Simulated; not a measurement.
# Ionisation energy of 1T-ZrS₂ bilayer

1T-ZrS₂ bilayer between vacuum on both sides (PBEsol-D3(BJ), 18 × 18 k-points in the plane). The curve is the electrostatic potential energy of an electron, averaged over planes parallel to the surface; zero is the valence edge.

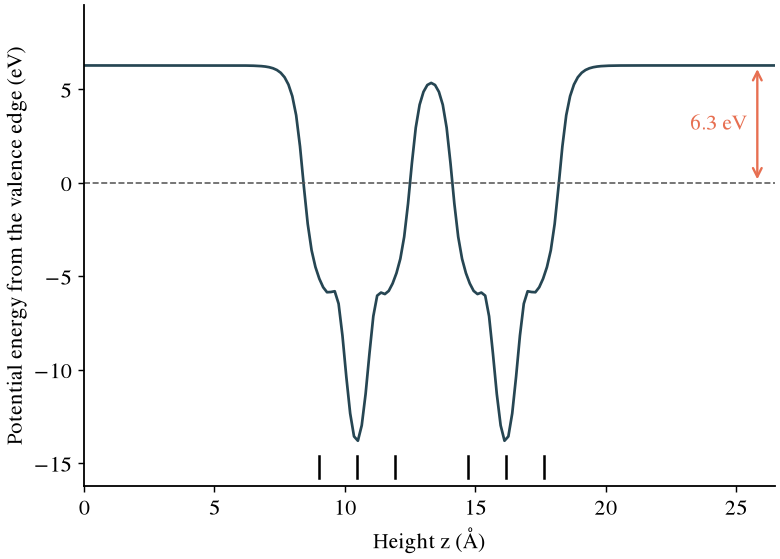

Away from the layers the potential is flat, and its height above the valence edge is the ionisation energy: 6.3 eV on both faces. The ticks at the foot mark the six atomic layers, 8.6 Å from the first to the last. Near the atoms the curve depends on how their cores are smoothed; only its flat parts count here. PBEsol puts the valence edge too high as a rule, so measured ionisation energies tend to be larger.

Unless a measurement is named, the values are calculated.

Cost of the run (SCF, bands and DOS, PBEsol-D3(BJ), ZrS2, 6 atoms, k-mesh 18×18×1, cutoff 420 eV): 49 s of wall time on 4 threads of Arm Neoverse N1, shared host.
